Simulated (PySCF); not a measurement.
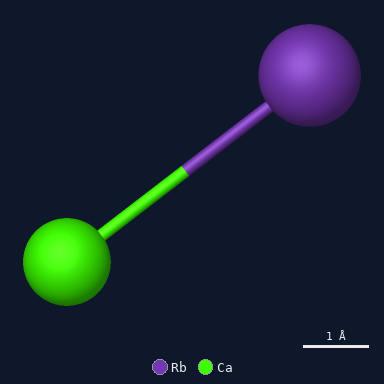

A diatomic species, drawn at its SCS-MP2/3-21G bond length. Charge +1, singlet. Program: PySCF 2.14.0; non-relativistic.

Give the equilibrium distance, the harmonic wavenumber and the dissociation energy to ground-configuration atoms with BP86/3-21G; CCSD(T)/3-21G; CCSD/3-21G; HF/3-21G; PW91/3-21G; SCS-MP2/3-21G; TPSSh/3-21G; wB97X/3-21G.

The species is CaRb(+).

```tsv
level	r_e (Å)	ω_e (cm⁻¹)	D_e (eV)
BP86/3-21G	4.487	60	0.34
CCSD(T)/3-21G	4.765	54	0.24
CCSD/3-21G	4.766	54	0.24
HF/3-21G	4.697	57	0.31
PW91/3-21G	4.413	65	0.45
SCS-MP2/3-21G	4.728	56	0.28
TPSSh/3-21G	4.505	64	0.41
wB97X/3-21G	4.441	63	0.35
```
